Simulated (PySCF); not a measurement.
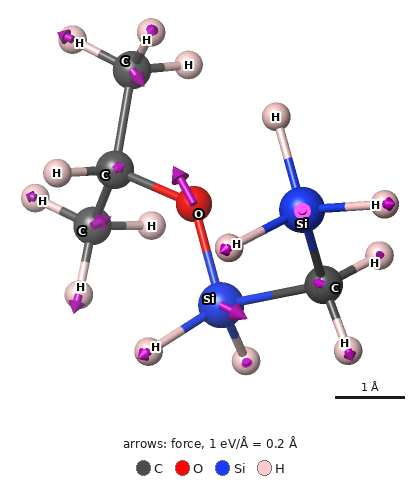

Starting geometry of C4H14OSi2 with the computed forces as purple arrows. The picture is a ball-and-stick view, seen from a free direction.

The start comes from GFN2-xTB. Its atoms were then displaced at random by about 0.01 Å.

These are results of PySCF 2.14.0, density-fitted response routines, PBE0-D3(BJ)/def2-SVP geometry optimisation, gas phase, not measurements. 

Question: Is this structure relaxed? If not, where do the atoms go?

Answer: It isn't relaxed: the largest force vector, on the O atom, is 3.46 eV/Å. The final displacements have little in common with the starting forces (cosine between the two patterns −0.01). An H atom moves most after the best rigid fit: 1.38 Å. By element the largest moves are H 1.38 Å, C 0.62 Å, Si 0.61 Å, O 0.15 Å. Near-neighbour distances that change, for instance: O–Si 1.592 → 1.667 Å, H–Si 1.444 → 1.500 Å, C–H 1.062 → 1.100 Å, H–Si 1.463 → 1.498 Å. Bond angles that change, for instance: C–O–Si 130.7° → 126.3°, O–Si–C 101.8° → 105.1°, O–Si–H 112.3° → 109.0°. Among other motions, groups turn about C–O by about 40°. After 12 geometry steps the energy has fallen by 37.1 kJ/mol.

The PBE0-D3(BJ)/def2-SVP geometry optimisation behind this (21 atoms in its input) took 3.4 min (wall time) on one thread of Arm Neoverse V1, with a peak memory of 0.72 GiB. The host was shared with other jobs, which can slow a run.
